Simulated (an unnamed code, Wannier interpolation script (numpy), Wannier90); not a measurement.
# free-standing square Cu monolayer, spacing 2.904 A: spin Hall conductivity from Wannier functions

How well does free-standing square Cu monolayer, spacing 2.904 A turn a charge current into a spin current?

Main program and level: unnamed code; PBE, plane waves, spinors with spin–orbit coupling; Wannier interpolation.

## 1. The structure

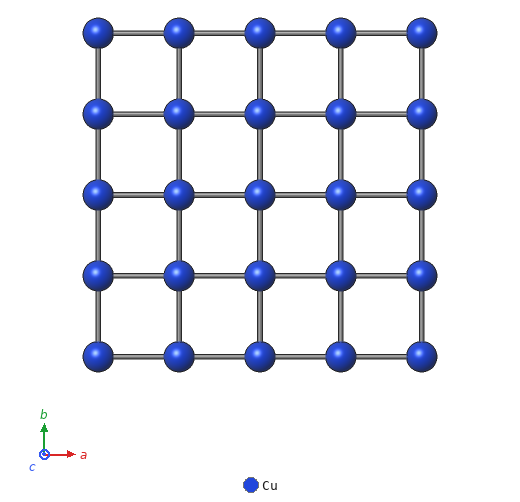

Start, viewed from above; copper blue. 4×4×1 cells are drawn. Some periodic images of atoms are drawn too.

The cell holds 1 atom: 1 Cu. Cell: a = 2.904 Å, b = 2.904 Å, c = 14.000 Å, α = 90.0°, β = 90.0°, γ = 90.0°. model lattice. Vacuum lies along c.

 

## 2. SCF on spinors

Without spin–orbit coupling the anomalous Hall conductivity of a collinear magnet vanishes, so the run uses two-component states. It also sets the energy scale for the windows of the Wannier step. With the coupling on, the direction of the moments lowers the symmetry and decides which components may be finite. A path through the zone is solved too, as a test for the model.

Starting order: parallel moments, majority spin along (0.00, 0.00, 1.00).

input.yaml reads:

```yaml
crystal:
  lattice:
    - [2.904, 0.0, 0.0]
    - [0.0, 2.904, 0.0]
    - [0.0, 0.0, 14.0]
  atoms:
    - { symbol: Cu, position: [0.0, 0.0, 0.5], spin: 0.5, spin_axis: [0.0, 0.0, 1.0] }
kpoints:
  mp_grid: { grid: [7, 7, 1] }
  band_path:
    path: [[0.0, 0.0, 0.0], [0.0, 0.5, 0.0], [0.5, 0.5, 0.0], [0.0, 0.0, 0.0]]
    npoints: 15
scf:
  occupations: { method: fermi_dirac, width: 0.05 }
  n_extra_bands: 9
  max_iter: 120
hamiltonian:
  xc: pbe
  pseudopotentials: { kind: nc_fr }
magnetization:
  noncollinear: true
  spin_orbit: true
basis:
  ecutwfc: 1000.0
output:
  write_bands: true
  eigenvalues: true
checkpoint:
  write: ck
```

Launch:

```
> dft run input.yaml --threads 2 --pin off --max-ram 6144MiB --backend cpu --events-out ev --progress --plain --runs-dir out
```

Numbers of over 12 decimals in the logs are rounded to 6 here.

What it wrote:

```text
Warning: basis.ecutwfc = 1000 eV is below the records' recommended 1251.723767 eV, and the density's cutoff is lower with it unless basis.ecutrho_ratio is high enough to keep the records' density cutoff: compare with a run at a higher cutoff
scf.n_extra_bands = 9 over 19 filled bands (N_el = 19.0): the run solves 28 bands
Engine: dft, aarch64-unknown-linux-gnu
Pseudopotentials: kind: nc_fr
Pseudopotential: Cu, nc_fr, valence charge 19, recommended cutoff 1251.723767 eV (normal), Cu.nc_fr.paw (PseudoDojo's, or run here from an input of PseudoDojo's: the run reads no file of this project's for it)
Functional definition: PBE
  parameter kappa = 0.804
  parameter beta = 0.066725
  exchange = pbe_x(kappa = kappa, mu = beta*pi^2/3)
  correlation = pbe_c(beta = beta)
Crystal: 1 atoms, lattice volume = 118.065 Å³
Basis set: ecut = 1000 eV, 8521 PW (Γ)
Bands: 28, of which v1, the nominal top of the filled ones, is band 19 counted from 1 (18 counted from 0)
Symmetry: 8 space group operations + 8 with time reversal
Magnetic group: BNS 123.345 (UNI 1005), of the structure as read, at distance tolerance 4.9e-5 Å
k-points: 10 of 49 (time reversal used)
Projection manifold: j_resolved (fully-relativistic pseudo-atomic orbitals)
Non-local potential: Cu, projectors of the file, l = 0: 2, l = 1: 4, l = 2: 4
Initial density: superposition of atomic densities (neutral atoms: chi_scale 0, normalization atom)
Starting moments: Σ|m| = 0.5 μB on 1 of 1 site
Initial wavefunctions: pseudopotential atomic-orbital guess
Functional: x = pbe(κ = 0.804, μ = 0.219515), c = pbe(β = 0.066725)
SCF iter   1: F=—  HF=-5156.195992 eV  |F-HF|=—  |Δ(HF+E_count)|=         —  Δρ=3.69e-2  dr2=1.13e0  dr2_m=2.61e-1  ethr=3.10e-3  |M|=7.26e-2 ∫|m|=1.46e-1 μB  |m|>n=1.4e-1 m-floor=1.4e-1 τ_xc=0.0e0 mc-row=1.4e-1  β_m=0.30  ⟨swp⟩=8.5  Hψ=1716  notcnv=0  defer=9
preconditioner: auto → none  [metal: Δε(μ)=0.144 eV  Ē_g=6.324 eV  σ=0.050 eV  W_gap=0.45  n_scr=8 (ndim 8)  ℏωp=11.3 eV  f_vac=0.727  D(μ)=0.90/eV (n_scr^D=4)  sad-step TF]
SCF iter   2: F=—  HF=-5156.031583 eV  |F-HF|=—  |Δ(HF+E_count)|=   1.64e-1  Δρ=2.68e-2  dr2=3.43e-2  dr2_m=1.95e-1  ethr=3.10e-3  |M|=1.58e-2 ∫|m|=6.83e-2 μB  |m|>n=1.2e-1 m-floor=1.3e-1 τ_xc=2.8e-5 mc-row=1.3e-1  β_m=0.30  ⟨swp⟩=2.1  Hψ=495  notcnv=0  defer=19
SCF iter   3: F=—  HF=-5156.044282 eV  |F-HF|=—  |Δ(HF+E_count)|=   1.27e-2  Δρ=1.96e-2  dr2=1.48e-2  dr2_m=1.04e-1  ethr=1.81e-4  |M|=1.19e-2 ∫|m|=5.44e-2 μB  |m|>n=1.1e-1 m-floor=1.1e-1 τ_xc=1.7e-5 mc-row=1.1e-1  β_m=0.30  ⟨swp⟩=2.1  Hψ=345  notcnv=0  defer=36
SCF iter   4: F=—  HF=-5156.051652 eV  |F-HF|=—  |Δ(HF+E_count)|=   7.37e-3  Δρ=1.45e-2  dr2=2.13e-4  dr2_m=5.72e-2  ethr=7.80e-5  |M|=8.02e-3 ∫|m|=4.20e-2 μB  |m|>n=7.8e-3 m-floor=7.9e-3 τ_xc=2.2e-5 mc-row=7.9e-3 uncertified=952  β_m=0.30  ⟨swp⟩=2.9  Hψ=474  notcnv=0  defer=36
SCF iter   5: F=—  HF=-5156.055564 eV  |F-HF|=—  |Δ(HF+E_count)|=   3.91e-3  Δρ=1.08e-2  dr2=5.15e-5  dr2_m=3.13e-2  ethr=1.12e-6  |M|=5.21e-3 ∫|m|=3.32e-2 μB  |m|>n=2.0e-3 m-floor=2.1e-3 τ_xc=5.7e-5 mc-row=2.1e-3 uncertified=4462  β_m=0.30  ⟨swp⟩=2.0  Hψ=380  notcnv=0  defer=36
SCF iter   6: F=—  HF=-5156.057612 eV  |F-HF|=—  |Δ(HF+E_count)|=   2.05e-3  Δρ=7.97e-3  dr2=1.13e-6  dr2_m=1.72e-2  ethr=2.71e-7  |M|=3.22e-3 ∫|m|=2.65e-2 μB  |m|>n=1.7e-3 m-floor=1.7e-3 τ_xc=3.9e-5 mc-row=1.7e-3 uncertified=4846  β_m=0.30  ⟨swp⟩=2.5  Hψ=489  notcnv=0  defer=36
Mixer restart at iter 6: flushing history
spin-set hold released at iteration 6 (site moments contracting): the magnetisation degrees of freedom join the quasi-Newton model from the next iteration; the mixer history was flushed
SCF iter   7: F=—  HF=-5156.058767 eV  |F-HF|=—  |Δ(HF+E_count)|=   1.15e-3  Δρ=5.92e-3  dr2=2.72e-7  dr2_m=9.47e-3  ethr=5.26e-10  |M|=1.85e-3 ∫|m|=2.12e-2 μB  |m|>n=1.6e-3 m-floor=1.6e-3 τ_xc=2.6e-5 mc-row=1.6e-3 uncertified=3234  β_m=0.65  ⟨swp⟩=11.7  Hψ=1456  notcnv=0
SCF iter   8: F=—  HF=-5156.060211 eV  |F-HF|=—  |Δ(HF+E_count)|=   1.44e-3  Δρ=2.18e-4  dr2=1.02e-5  dr2_m=1.29e-5  ethr=5.26e-10  |M|=1.17e-3 ∫|m|=3.39e-3 μB  |m|>n=1.2e-3 m-floor=1.2e-3 τ_xc=7.6e-6 mc-row=1.2e-3 uncertified=4  β_m=0.80  ⟨swp⟩=8.2  Hψ=1397  notcnv=0
SCF iter   9: F=—  HF=-5156.060233 eV  |F-HF|=—  |Δ(HF+E_count)|=   2.19e-5  Δρ=2.86e-4  dr2=6.34e-5  dr2_m=2.13e-6  ethr=1.43e-9  |M|=5.22e-4 ∫|m|=1.51e-3 μB  |m|>n=1.2e-3 m-floor=1.2e-3 τ_xc=1.4e-6 mc-row=1.2e-3  β_m=0.60  ⟨swp⟩=3.4  Hψ=745  notcnv=0  recentre
SCF iter  10: F=—  HF=-5156.060220 eV  |F-HF|=—  |Δ(HF+E_count)|=   1.29e-5  Δρ=8.47e-5  dr2=2.04e-6  dr2_m=1.94e-6  ethr=1.43e-9  |M|=5.42e-4 ∫|m|=1.48e-3 μB  |m|>n=1.2e-3 m-floor=1.2e-3 τ_xc=4.1e-6 mc-row=1.2e-3  β_m=0.72  ⟨swp⟩=3.4  Hψ=584  notcnv=0
SCF iter  11: F=—  HF=-5156.060222 eV  |F-HF|=—  |Δ(HF+E_count)|=   2.13e-6  Δρ=9.72e-6  dr2=1.24e-10  dr2_m=2.59e-8  ethr=5.26e-10  |M|=6.31e-5 ∫|m|=1.57e-4 μB  |m|>n=1.2e-3 m-floor=1.2e-3 τ_xc=1.3e-6 mc-row=1.2e-3  β_m=0.86  ⟨swp⟩=3.2  Hψ=1063  notcnv=0
SCF iter  12: F=—  HF=-5156.060222 eV  |F-HF|=—  |Δ(HF+E_count)|=   3.45e-8  Δρ=3.96e-7  dr2=1.11e-11  dr2_m=4.49e-11  ethr=1.00e-12  |M|=4.31e-7 ∫|m|=2.10e-6 μB  |m|>n=1.2e-3 m-floor=1.2e-3 τ_xc=4.2e-9 mc-row=1.2e-3  β_m=0.91  ⟨swp⟩=5.5  Hψ=1022  notcnv=0
SCF iter  13: F=-5156.060222 eV  HF=-5156.060222 eV  |F-HF|=1.82e-12  |Δ(HF+E_count)|=  1.82e-12  Δρ=8.46e-8  dr2=2.16e-13  dr2_m=2.02e-12  ethr=1.00e-12  |M|=4.58e-7 ∫|m|=1.37e-6 μB  |m|>n=1.2e-3 m-floor=1.2e-3 τ_xc=3.2e-10 mc-row=1.2e-3  ⟨swp⟩=3.0  Hψ=692  notcnv=0
WARN: the starting moments were not kept: the SCF closed with an absolute magnetisation of 1.3e-6 μB, where they sum to 0.5 μB in size (1 site). That is at most 0.1 of that sum. Measured as dr2_m measures the in/out step, that magnetisation stands 8.0e-13 eV from none, at or under the dr2_threshold of 1.0e-7 eV: it is no larger than a step whose dr2_m would equal this threshold. The system may hold no moment; this SC [...]
SCF 1 converged in 13 iterations: F = -5156.060222 eV  dr2 = 2.16e-13
NSCF: frozen V_eff on 46 k-points
SCF converged after 13 iterations
Magnetization: |M| = 0.0000 μB,  M = (+0.0000, -0.0000, +0.0000) μB
Absolute magnetization: 0.0000 μB (∫|m|)
  site 0: m = (-0.0000, -0.0000, +0.0000) μB, |m| = 0.0000 μB  (R = 1.20 Å)
Free energy (F): -5156.060222 eV
Harris-Foulkes:  -5156.060222 eV  (|F-HF|=1.82e-12)
Internal energy: -5156.057132 eV  (E = F + TS)
E sigma→0 (E₀):  -5156.058677 eV
Entropy (-TS):   -0.003090 eV (-3.090 meV/atom)
Fermi energy:    -2.628105 eV
--- Per-component energies (eV) ---
  E_band       = -695.367383
  E_kinetic    = 2374.451813
  E_local      = -12520.886566  (includes V_loc(G=0)·N_el)
  E_nonlocal   = -913.745984
  E_hartree    = 5509.192556
  E_xc         = -632.737366
  E_vxc        = -653.571716  (∫ρ·V_xc dr)
  E_ewald      = 1027.668415
  E_smearing   = -0.003090  (= −TS)
  E_closure    = -0.000000  (closes the sum)
  Σ components = -5156.060222   (vs F -5156.060222, Δ=0.00e0)
--- Band table (eV; the first three rows and the last of 10) ---
  k-point 0: bands = [... 15 lower, -3.4364, -3.4232, -3.4232, -3.2887, -3.2887, -0.7274, -0.7274, 1.8672, ... 5 higher]
  k-point 1: bands = [... 15 lower, -3.5278, -3.4483, -3.4483, -3.3337, -3.3337, -0.2845, -0.2845, 2.2239, ... 5 higher]
  k-point 2: bands = [... 15 lower, -3.5915, -3.5238, -3.5238, -3.3418, -3.3418, 0.9025, 0.9025, 3.2961, ... 5 higher]
  k-point 9: bands = [... 15 lower, -3.4038, -3.2509, -3.2509, 0.7763, 0.7763, 2.7178, 2.7178, 4.5370, ... 5 higher]
```

Elapsed: 44 s, on 2 threads of Arm Neoverse V1, shared host; peak memory 0.85 GiB; 87 s of CPU time.

In the SCF lines HF is the Harris–Foulkes energy and dr2 the Hartree energy of the density residual, in eV; the loop may stop once dr2 is under the threshold and the program's other checks hold. Hψ counts applications of the Hamiltonian.

This step gave:

```yaml
fermi_energy: -2.628 eV
magnetization: 0 μB
```

The spin moment about the atom, smooth weight 0.5 Å wide vanishes on all atoms.

The moments are lost.

The cutoff lies under the one recommended for these potentials, to save time; total energies need not be converged at it.

## 3. The Wannier set

The dense sums are done on a tight-binding model made from this coarse mesh. The frozen window covers the Fermi energy, where the model has to be best; the outer window reaches high to give the trial orbitals states to project on.

Trial orbitals: Cu 4s, Cu 4p and Cu 3d (18 spinor functions). The windows are counted from the Fermi energy of the run before: outer to 38.0 eV above it, frozen to 3.0 eV.

input.yaml, the sections that differ from step 2:

```yaml
kpoints:
  mp_grid: { grid: [7, 7, 1] }
checkpoint:
  read: ck
  post_process_only: true
output:
  wannier:
    kmesh: [5, 5, 1]
    projections:
      - { species: Cu, l: s, shell: 4 }
      - { species: Cu, l: p, shell: 4 }
      - { species: Cu, l: d, shell: 3 }
    seedname: w
    disentanglement: { window: [-6.25, 35.37], frozen_window: [-6.25, 0.37] }
# crystal, scf, hamiltonian, magnetization, basis: as in step 2
```

What it wrote:

```text
[...]
Cu: the file doesn't list 4p, so it is added from the neutral free atom
[...]
Crystal: 1 atoms, lattice volume = 118.065 Å³
Basis set: ecut = 1000 eV, 8521 PW (Γ)
Bands: 28, of which v1, the nominal top of the filled ones, is band 19 counted from 1 (18 counted from 0)
[... 1 set-up line left out ...]
[...]
k-points: 10 of 49 (time reversal used)
Projection manifold: j_resolved (fully-relativistic pseudo-atomic orbitals)
[...]
Stability of the state it starts from, as read at its close in the noncollinear treatment: not read negative (Ritz values of 1 − χ₀K, real part plus size of imaginary part, from 0.64 to 0.72, by its mixing steps under the symmetry group of the SCF that read it)
Starting moments: Σ|m| = 0.5 μB on 1 of 1 site; this step starts from the density that it was given
[...]
NSCF: frozen V_eff on 10 k-points
SCF 1: post-processed at a frozen density
[...]
the Wannier pass solved 9 of the 25 points of its mesh, and has the states at the others by symmetry: states obtained by the crystal's operations at points that were solved too leave a residual of 3.27e-13 eV (read by the count's bands and the next), within 1.11e-5 eV
[...]
post-processed at a frozen density (a non-self-consistent diagonalisation pass)
Frozen density: held to its close (this run's Kohn–Sham map moves it by 1.077 times the closing residual that it is held to, a close tighter than 2.5e-8 e/Å³ being held as that figure; up to 4 times is held)
Magnetization: |M| = 0.0000 μB,  M = (+0.0000, +0.0000, +0.0000) μB
Absolute magnetization: 0.0000 μB (∫|m|)
  site 0: m = (-0.0000, +0.0000, +0.0000) μB, |m| = 0.0000 μB  (R = 1.20 Å)
Free energy (F): -5156.060222 eV
[...]
Internal energy: -5156.057132 eV  (E = F + TS)
E sigma→0 (E₀):  -5156.058677 eV
Entropy (-TS):   -0.003090 eV (-3.090 meV/atom)
Fermi energy:    -2.628105 eV
[...]
--- Band table (eV; the first three rows and the last of 10) ---
  k-point 0: bands = [... 15 lower, -3.4364, -3.4232, -3.4232, -3.2887, -3.2887, -0.7274, -0.7274, 1.8672, ... 5 higher]
  k-point 1: bands = [... 15 lower, -3.5278, -3.4483, -3.4483, -3.3337, -3.3337, -0.2845, -0.2845, 2.2239, ... 5 higher]
  k-point 2: bands = [... 15 lower, -3.5915, -3.5238, -3.5238, -3.3418, -3.3418, 0.9025, 0.9025, 3.2961, ... 5 higher]
  k-point 9: bands = [... 15 lower, -3.4038, -3.2509, -3.2509, 0.7763, 0.7763, 2.7178, 2.7178, 4.5370, ... 5 higher]
```

Run time: 4.9 min. Hardware: 2 threads; peak memory 2 GiB.

The run wrote the overlaps, projections and energies for the next step.

## 4. Interpolation on dense meshes

Now the model is summed over the zone. Several meshes show the convergence; the finer ones use the symmetry of the state to skip equivalent points.

A script picks the subspace from the projections, lowers the spread by a short descent, and takes spin and orbital operators from the orthonormalised projections. Pairs of states closer than 0.02 eV are damped in the spin and orbital sums (the key broadening serves the optics alone). Meshes are rounded to multiples of the Wannier mesh, and the results are averaged over the point group, which imposes its zeros and equalities. The tops of the windows are set anew from the energies on the Wannier mesh. The cell holds 14.0 Å along the normal, vacuum included. Logs give S/cm of that cell; tables and results give the sheet's conductance, and components with a current or field along the normal have no meaning. The axis is that of the majority spin, which the programs print as a positive magnetization.

berry.in reads:

```
seed = w
model = projections
fermi_energy = -2.62810
temperature = 300
threads = 2
electrons = 11
meshes = 55 55 1  120 120 1  180 180 1
reduce_mesh = true
outer_window = -6.25 34.24
frozen_window = -6.25 0.37
subspace_iterations = 15
spread_steps = 150
start = atomic
broadening = 0.1
bands_file = bands.tsv
path = 0 0 0  0 0.5 0  0.5 0.5 0  0 0 0
check_window = 1.5
```

Launch:

```
> python berry.py berry.in
```

What it wrote:

```text
Wannier interpolation of Berry-phase quantities

 bands 138, functions 18, k-points 25 (5 5 1), neighbours 6
 states in the outer window: 106 to 128; frozen: 12 to 14
 subspace: Omega_I = 12.8181 A^2 after 15 iterations; least singular value of the projections 1.46e-01; spread descent 39 steps; share on the trial orbitals 0.9489
 total spread 20.6836 A^2
   n      centre (A)                     spread (A^2)
   1    0.0000    0.0000    7.0000     1.8549
   2    0.0000    0.0000    7.0000     1.8549
   3    0.0000    0.0000    7.0000     2.7556
   4    0.0000    0.0000    7.0000     2.7556
   5    0.0000    0.0000    7.0000     1.7584
   6    0.0000    0.0000    7.0000     1.7584
[...]
sums are averaged over 32 operations of the point group (16 with time reversal)
 Fermi level of the model for 11 electrons at 300 K: -2.7232 eV (-95 meV from the typed one)

 bands on the path within 1.5 eV of the Fermi level: miss against the run's own, r.m.s. 16.9 meV, largest 199 meV (814 levels)
 model ready after 4 s

 anomalous Hall conductivity at the Fermi level (S/cm)
   mesh            T = 0: yz          zx          xy    |  T: yz          zx          xy       seconds   points summed
   55   55    1          0.0         0.0         0.0  |         0.0         0.0         0.0       1.0      3025
  120  120    1          0.0         0.0         0.0  |         0.0         0.0         0.0       0.8      2275
  180  180    1          0.0         0.0         0.0  |         0.0         0.0         0.0       1.5      4750
 mesh 55 55 1: spin Hall z:xy x:yz y:zx      24.9       0.5       0.7; orbital     -98.7     -40.0    -181.7; Nernst   0.000   0.000   0.000
 mesh 120 120 1: spin Hall z:xy x:yz y:zx      25.0       0.5       0.7; orbital     -98.8     -40.0    -182.0; Nernst   0.000   0.000   0.000
 mesh 180 180 1: spin Hall z:xy x:yz y:zx      25.0       0.5       0.7; orbital     -98.8     -40.0    -182.0; Nernst   0.000   0.000   0.000
 largest part removed by the averaging on the shifted mesh 55 55 1 (noise of model and mesh): ahc 0, shc 0, ohc 0

 at the Fermi level, T = 300 K: states below 11.000, density of states 0.362 /eV a cell
[...]
plasma energies xx yy zz (eV):    3.369    3.369    0.000
[...]
spin Hall conductivity ((hbar/e) S/cm); rows current, columns field
   x         0.0        0.0        0.0
             0.0        0.0        0.5
             0.0       -0.7        0.0
   y         0.0        0.0       -0.5
             0.0        0.0        0.0
             0.7        0.0        0.0
   z         0.0       25.0        0.0
           -25.0        0.0        0.0
             0.0        0.0        0.0
 orbital (atom-centred) Hall conductivity ((hbar/e) S/cm); rows current, columns field
   x         0.0        0.0        0.0
             0.0        0.0      -40.0
             0.0      182.0        0.0
   y         0.0        0.0       40.0
             0.0        0.0        0.0
          -182.0        0.0        0.0
   z         0.0      -98.8        0.0
            98.8        0.0        0.0
             0.0        0.0        0.0
[...]
done after 7 s
```

Wall time 7.6 s (2 threads); peak memory 0.26 GiB.

Counting electrons on the dense mesh moves the Fermi energy by -95 meV from the typed one; the mesh and smearing of the self-consistent run and the miss of the model all enter. All sums of the script use the moved value.

The model follows the run's bands within 1.5 eV of the Fermi energy to 17 meV r.m.s. and 199 meV at worst, inside the 50 and 400 meV that were set as limits.

Wannier model against the run's bands. The electronic bands at the labelled points (eV, zero at the Fermi level of the self-consistent run; # counts the bands kept):

| point | #5 | #6 | #7 | #8 | #9 | #10 | #11 | #12 |
| --- | --- | --- | --- | --- | --- | --- | --- | --- |
| Γ | -1.15 | -1.15 | -0.81 | -0.81 | -0.80 | -0.80 | -0.66 | -0.66 |
| X | -1.04 | -1.04 | -0.89 | -0.89 | -0.70 | -0.70 | 2.02 | 2.02 |
| M | -1.15 | -1.15 | -0.76 | -0.76 | -0.53 | -0.53 | 4.99 | 4.99 |
| Γ | -1.15 | -1.15 | -0.81 | -0.81 | -0.80 | -0.80 | -0.66 | -0.66 |

The same for DFT:

| point | #5 | #6 | #7 | #8 | #9 | #10 | #11 | #12 |
| --- | --- | --- | --- | --- | --- | --- | --- | --- |
| Γ | -1.15 | -1.15 | -0.81 | -0.81 | -0.80 | -0.80 | -0.66 | -0.66 |
| X | -1.04 | -1.04 | -0.89 | -0.89 | -0.70 | -0.70 | 1.62 | 1.62 |
| M | -1.15 | -1.15 | -0.76 | -0.76 | -0.52 | -0.52 | 5.01 | 5.01 |
| Γ | -1.15 | -1.15 | -0.81 | -0.81 | -0.80 | -0.80 | -0.66 | -0.66 |

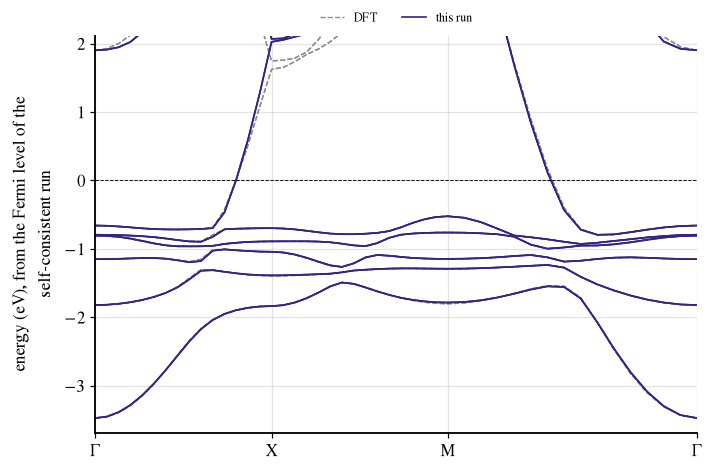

Electronic bands along the path; dashed: DFT.

On the meshes from coarse to fine the spin Hall component z:xy at 300 K reads 0.090, 0.090 and 0.090 (hbar/e) e²/h. The value is small.

T = 300 K, mesh [180, 180, 1]. Spin Hall conductivity, z:xy against shift of the Fermi energy, zero at the neutral filling:

| shift of the Fermi energy (eV) | spin Hall conductivity, z:xy ((hbar/e) e²/h) |
| --- | --- |
| -1.50 | -0.94 |
| -1.25 | -1.25 |
| -1.00 | 0.877 |
| -0.75 | 0.331 |
| -0.50 | 0.089 |
| -0.25 | 0.13 |
| 0.00 | 0.0900 |
| 0.25 | 0.065 |
| 0.50 | 0.049 |
| 0.75 | 0.038 |
| 1.00 | 0.031 |
| 1.25 | 0.025 |
| 1.50 | 0.022 |

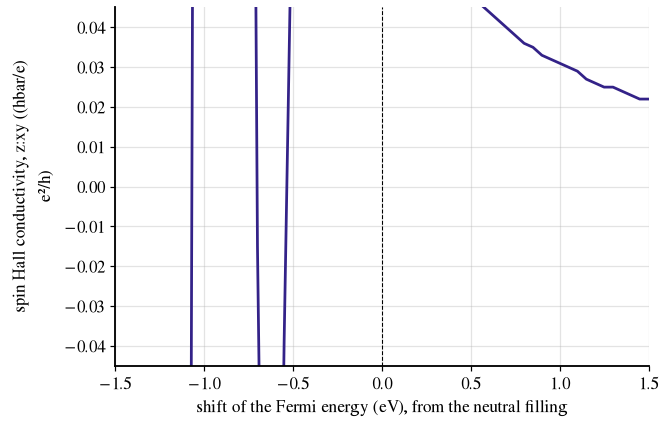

Spin Hall conductivity, z:xy against shift of the Fermi energy.

## 5. Outcome

- state: non-magnetic
- spin Hall conductivity z:xy (spin:current,field) at 300 K: 0.09 (hbar/e) e²/h
- Wannier functions: 18, miss along the path 17 meV r.m.s. near the Fermi energy

The spin Hall conductivity z:xy is 0.09 (hbar/e) e²/h. Within ±1.0 eV this spin Hall component is largest in size, about 1.6, with the Fermi energy shifted by -0.90 eV, and it changes sign in that range; away from zero shift the mesh wasn't checked. Only the intrinsic part is computed; wherever there are carriers, scattering adds side-jump and skew parts of either sign. The typed moments were lost or fell under 0.15 μB, so the values are those of a state taken as non-magnetic. The atoms were not relaxed.

[Logs and program files are shortened in this print: banners, set-up blocks, solver, clock and traceback lines can be left out without a mark of their own.]

[Logs are printed without paths, hosts, clocks, repeated set-up lines and the standing remarks that a program may print on its own settings, such as how far it seeks lower states.]

[Hosts, paths, dates, database ids (printed as entryN), source tags and the programs' standing remarks are cut or masked in the printed files.]

[Where a cell is said to come from a database of computed structures, the database is the Materials Project.]

[Lattice constants of own cells that a recipe calls measured were typed without a cited source.]

[This study's Quantum ESPRESSO runs used version 7.5.]
